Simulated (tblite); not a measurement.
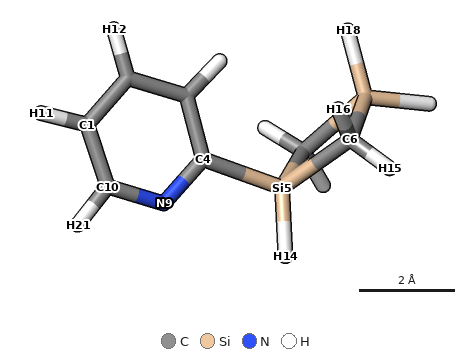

**Figure 1.** The structure (stick view, seen at a tilt; atoms are numbered from 1 in the order of the input). Bond lengths as drawn: C–C 1.38 to 1.39 Å, C–H 1.08 to 1.09 Å, C–N 1.32 to 1.33 Å, C–Si 1.89 to 1.93 Å and H–Si 1.46 to 1.47 Å.

**Frequency calculation of C7H11NSi2**

C7H11NSi2, computed with GFN2-xTB harmonic vibrations, gas phase (tblite 0.8.0).

It belongs to a series of runs on one base structure; here: H on Si replaced by 2-pyridyl.

## Input file
```
{"job": {"kind": "ir", "xc": "GFN2-xTB", "basis": "xTB"}, "charge": 0, "multiplicity": 1}
C     -3.462396     0.193455     0.104357
C     -2.529994     0.956752    -0.581241
C     -1.188263     0.656323    -0.428030
C     -0.812591    -0.395585     0.403694
Si     0.994120    -0.876550     0.673174
C      2.092900     0.655930     1.059818
Si     2.907451     0.602467    -0.675453
C      1.949547    -1.028654    -0.991271
N     -1.715175    -1.122829     1.056419
C     -2.994959    -0.834401     0.909645
H     -4.520247     0.390872     0.018390
H     -2.846500     1.768241    -1.222369
H     -0.428016     1.225042    -0.943565
H      1.066766    -2.008810     1.595317
H      2.795422     0.485205     1.870758
H      1.560073     1.571742     1.302234
H      4.366476     0.482247    -0.681363
H      2.505778     1.710691    -1.548501
H      1.337482    -1.051796    -1.889147
H      2.594551    -1.901863    -1.035277
H     -3.681346    -1.461537     1.466047
```

The first line tells a small driver script what to run in tblite; the rest is the geometry in Å.

Command:
```bash
OMP_NUM_THREADS=1 python <driver script> task.json out
```

## Output
```
mode    cm-1     km/mol
  1      26.4      0.38
  2      44.2      0.44
  3      78.1      0.24
  4     124.1      0.62
  5     187.4      4.38
  6     209.1      4.60
  7     350.2     12.66
  8     352.2      3.54
  9     404.7      7.78
 10     408.2      0.84
 11     441.2     29.36
 12     485.8      0.11
 13     532.7     27.91
 14     593.5     36.34
 15     598.9     57.37
 16     599.1     23.31
 17     611.8      0.52
 18     673.4    137.66
 19     679.1      3.41
 20     699.2    128.63
 21     703.3      8.29
 22     731.3    184.73
 23     744.7     47.30
 24     758.3    192.66
 25     768.2    366.11
 26     796.0    107.45
 27     894.9      0.03
 28     912.5      1.31
 29     917.6      0.66
 30     935.9      0.01
 31     952.9      4.02
 32    1002.2      8.24
 33    1077.8     94.49
 34    1087.8      0.02
 35    1094.1      2.33
 36    1120.3      6.36
 37    1166.3      2.64
 38    1176.1     12.73
 39    1243.7      2.68
 40    1273.4      7.02
 41    1396.7      3.61
 42    1435.3      6.63
 43    1465.4      6.73
 44    1466.6      0.37
 45    1553.9     12.33
 46    1573.5     20.41
 47    2216.6    374.52
 48    2246.7    359.64
 49    2269.7    395.13
 50    3006.2      6.97
 51    3009.1     66.57
 52    3018.3     25.14
 53    3019.0     25.29
 54    3040.2     48.76
 55    3056.6     27.78
 56    3073.8     52.01
 57    3085.7     60.48
```

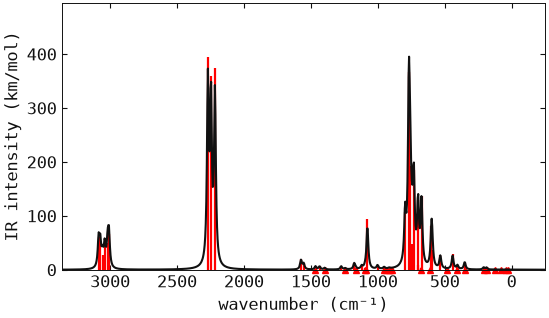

**Figure 2.** Harmonic infrared spectrum, unscaled: sticks (degenerate modes added up, dark ones marked on the axis) with a Lorentzian envelope of 16 cm⁻¹ full width, scaled to the tallest stick. 57 modes from 26 to 3086 cm⁻¹, none imaginary. The strongest line is at 2270 cm⁻¹ (395 km/mol).

## Results in brief

| quantity | value |
| --- | --- |
| outcome | converged |
| total energy | −732.2893 eV |
| zero-point energy | 96.3390 kcal/mol |
| hardware | 1 CPU thread, shared host |
| wall time | 1.1 s |
| peak memory | 0.18 GiB |

Hardware used: one thread of Arm Neoverse V2. The machine was shared with other jobs.
